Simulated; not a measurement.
# Single-point calculation of ZrRh₃

The run: single-point calculation of ZrRh₃ (Pm-3m, 4 atoms in the cell). Method and program: DFT, PBEsol, plane waves, PAW, no spin polarisation.

The structure was built on a prototype by a generator; it need not be a known phase. Figures and captions count atoms from 1; the log counts them from 0 in places.

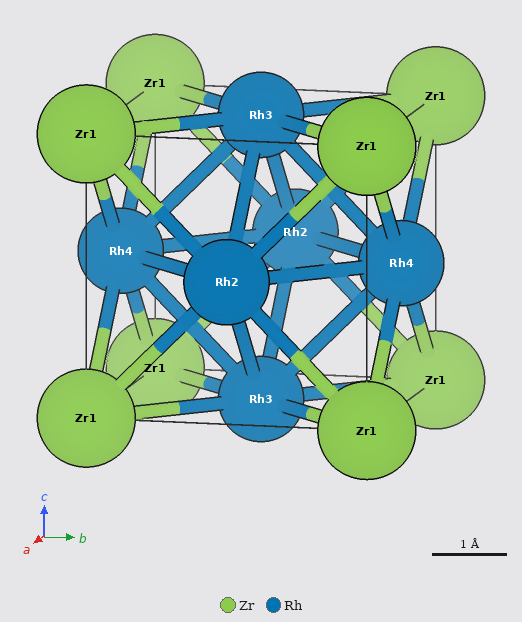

*The input geometry (ball-and-stick view of the cell of the calculation, seen slightly off an axis; atoms are numbered from 1 in the order of the input).*

Summary:

```json
{"quantity": "outcome", "value": "converged"}
{"quantity": "space group (tolerance 0.01 Å)", "value": "Pm-3m (221)"}
{"quantity": "electrons treated", "value": "63"}
{"quantity": "free energy", "value": "−23142.9272 eV"}
{"quantity": "Fermi energy", "value": "20.341 eV"}
{"quantity": "pressure", "value": "3.45 GPa"}
{"quantity": "largest force (length of the vector)", "value": "under 0.001 eV/Å"}
{"quantity": "hardware", "value": "4 threads of Intel Xeon @ 2.70GHz, 189 GiB of memory available, shared host"}
{"quantity": "wall time", "value": "1.2 s (CPU time 3.4 s)"}
{"quantity": "peak memory", "value": "0.39 GiB"}
```

Remarks:

Settings chosen away from the usual ones: basis.ecutwfc = "250 eV". These settings are looser than, or depart from, a standard set-up, so the numbers are not reference values for this system. The program warns: the cutoff is below the recommended one.

Input file:
```yaml
crystal:
  lattice:
    - [3.9200024295, 0.0, 0.0]
    - [0.0, 3.9200024295, 0.0]
    - [0.0, 0.0, 3.9200024295]
  atoms:
    - { symbol: Zr, position: [0.0, 0.0, 0.0] }
    - { symbol: Rh, position: [0.0, 0.5, 0.5] }
    - { symbol: Rh, position: [0.5, 0.5, 0.0] }
    - { symbol: Rh, position: [0.5, 0.0, 0.5] }
basis:
  ecutwfc: "250 eV"
  ecutrho_ratio: 4
kpoints:
  mp_grid: { grid: [10, 10, 10] }
hamiltonian:
  xc: pbesol
scf:
  occupations: { method: gaussian, width: 0.05 }
output:
  forces: true
  stress: true
```

Launched with:
```bash
dft run input.yaml --threads 4 --pin off --max-ram 9216MiB --backend cpu --events-out ev --progress --plain --runs-dir out
```

The program's output:
```
Warning: basis.ecutwfc = 250 eV is below the records' recommended 420 eV, and the density's cutoff is lower with it unless basis.ecutrho_ratio is high enough to keep the records' density cutoff: compare with a run at a higher cutoff
Warning: basis.ecutrho_ratio = 4 (ecutrho = 1000 eV) is below the records' recommended 1680 eV
Engine: dft, x86_64-unknown-linux-gnu
Pseudopotentials: kind: paw
Pseudopotential: Zr, paw, valence charge 12, recommended cutoff 420 eV (normal), Zr.paw
Pseudopotential: Rh, paw, valence charge 17, recommended cutoff 420 eV (normal), Rh.paw
Functional definition: PBEsol
  exchange = pbesol_x
  correlation = pbesol_c
Crystal: 4 atoms, lattice volume = 60.236 Å³
Basis set: ecut = 250 eV, 515 PW (Γ), exchange–correlation on 48×48×48 points (8 copies of the dense FFT grid, shifted against one another)
Bands: 38, of which v1, the nominal top of the filled ones, is band 32 counted from 1 (31 counted from 0)
Symmetry: 48 space group operations
Space group: Pm-3m (ITA 221), of the structure as read, at distance tolerance 3.9e-5 Å
k-points: 56 of 1000
Non-local potential: Zr, projectors of the file, l = 0: 3, l = 1: 2, l = 2: 2, l = 3: 2
Non-local potential: Rh, projectors of the file, l = 0: 3, l = 1: 2, l = 2: 2, l = 3: 1
PAW form: soft (Blöchl's): semilocal exchange-correlation on the pseudo side does not see the compensation charge
PAW frozen core: Zr, regenerated for the run's functional, and the local potential with it (the file was generated under x = pbe(κ = 0.804, μ = 0.2195149727645171), c = pbe(β = 0.06672455060314922))
PAW frozen core: Rh, regenerated for the run's functional, and the local potential with it (the file was generated under x = pbe(κ = 0.804, μ = 0.2195149727645171), c = pbe(β = 0.06672455060314922))
PAW one-centre angular grid: Zr, 590 points (default); XC on 64 Gauss nodes
PAW one-centre angular grid: Rh, 590 points (default); XC on 64 Gauss nodes
Initial density: superposition of atomic densities (neutral atoms: chi_scale 0, normalization atom), corrected by the library's trained network
Initial wavefunctions: pseudopotential atomic-orbital guess
Functional: x = pbesol(κ = 0.804, μ = 0.12345679012345678), c = pbesol(β = 0.046)
SCF iter   1: F=—  HF=-23143.177000 eV  |F-HF|=—  |Δ(HF+E_count)|=         —  Δρ=5.06e-2  dr2=1.01e0  ethr=1.77e-3  ⟨swp⟩=4.2  Hψ=6507  notcnv=0
preconditioner: auto → Kerker (q_TF=auto, 2.749 Å⁻¹)  [metal: Δε(μ)=0.017 eV  Ē_g=9.091 eV  σ=0.050 eV  W_gap=0.19  n_scr=18 (ndim 8)  ℏωp=29.1 eV  f_vac=0.000  D(μ)=2.46/eV (n_scr^D=18)]
SCF iter   2: F=—  HF=-23142.959534 eV  |F-HF|=—  |Δ(HF+E_count)|=   2.17e-1  Δρ=2.11e-2  dr2=1.35e-1  ethr=1.60e-3  ⟨swp⟩=2.2  Hψ=3116  notcnv=0  defer=78
SCF iter   3: F=—  HF=-23142.927039 eV  |F-HF|=—  |Δ(HF+E_count)|=   3.25e-2  Δρ=3.76e-3  dr2=4.33e-3  ethr=2.14e-4  ⟨swp⟩=2.1  Hψ=4078  notcnv=0  defer=81
SCF iter   4: F=—  HF=-23142.927234 eV  |F-HF|=—  |Δ(HF+E_count)|=   1.94e-4  Δρ=5.55e-4  dr2=1.12e-4  ethr=6.87e-6  ⟨swp⟩=2.0  Hψ=3457  notcnv=0  defer=81
SCF iter   5: F=—  HF=-23142.927220 eV  |F-HF|=—  |Δ(HF+E_count)|=   1.38e-5  Δρ=1.27e-4  dr2=1.08e-5  ethr=1.78e-7  ⟨swp⟩=1.5  Hψ=2136  notcnv=0  defer=81
SCF iter   6: F=—  HF=-23142.927217 eV  |F-HF|=—  |Δ(HF+E_count)|=   2.34e-6  Δρ=1.73e-5  dr2=2.36e-7  ethr=1.71e-8  ⟨swp⟩=1.8  Hψ=2278  notcnv=0  defer=81
SCF iter   7: F=-23142.927217 eV  HF=-23142.927217 eV  |F-HF|=2.18e-9  |Δ(HF+E_count)|=   3.29e-8  Δρ=4.51e-6  dr2=5.32e-9  ethr=1.59e-10  ⟨swp⟩=3.0  Hψ=5855  notcnv=0
SCF 1 converged in 7 iterations: F = -23142.927217 eV  dr2 = 5.32e-9
  greatest PAW one-centre occupation: 1.008 electrons in one spin orbital (limit 2), on the Rh atom at site 1 (counted from 0), in its partial waves of l = 1
SCF converged after 7 iterations
Free energy (F): -23142.927217 eV
Harris-Foulkes:  -23142.927217 eV  (|F-HF|=2.18e-9)
Internal energy: -23142.924684 eV  (E = F + TS)
E sigma→0 (E₀):  -23142.925951 eV
Entropy (-TS):   -0.002534 eV (-0.633 meV/atom)
Fermi energy:    20.341300 eV
--- Per-component energies (eV) ---
  E_band       = -363.508638
  E_kinetic    = 2080.664002
  E_local      = -5598.052434  (includes V_loc(G=0)·N_el)
  E_nonlocal   = 1122.644422
  E_hartree    = 1976.422303
  E_xc         = -829.236395
  E_vxc        = -1033.387823  (∫ρ·V_xc dr)
  E_paw        = -13463.022548  (= ΣΔE_a)
  E_vpaw       = -888.231707  (= ΣTr[D̂ρ^β])
  E_aug_tail   = 0.011643  (compensation charges beyond the density's cutoff)
  E_ewald      = -8433.349995
  E_core_change = 0.994320  (= ΣΔE_core)
  E_smearing   = -0.002534  (= −TS)
  E_closure    = 0.000000  (closes the sum)
  Σ components = -23142.927217   (vs F -23142.927217, Δ=0.00e0)
--- Forces (eV/Å), atoms counted from 1 ---
  atom   1  Zr    -0.00000000    -0.00000000     0.00000000
  atom   2  Rh     0.00000000    -0.00000000    -0.00000000
  atom   3  Rh     0.00000000    -0.00000000     0.00000000
  atom   4  Rh     0.00000000    -0.00000000     0.00000000
  max |Σ_I F_I| component: 1.12e-28 eV/Å
--- Stress (GPa, compression-positive) ---
        3.446400       0.000000       0.000000
        0.000000       3.446400       0.000000
        0.000000       0.000000       3.446400
  P = ⅓ Tr σ = 3.4464 GPa (34.464 kbar)
```
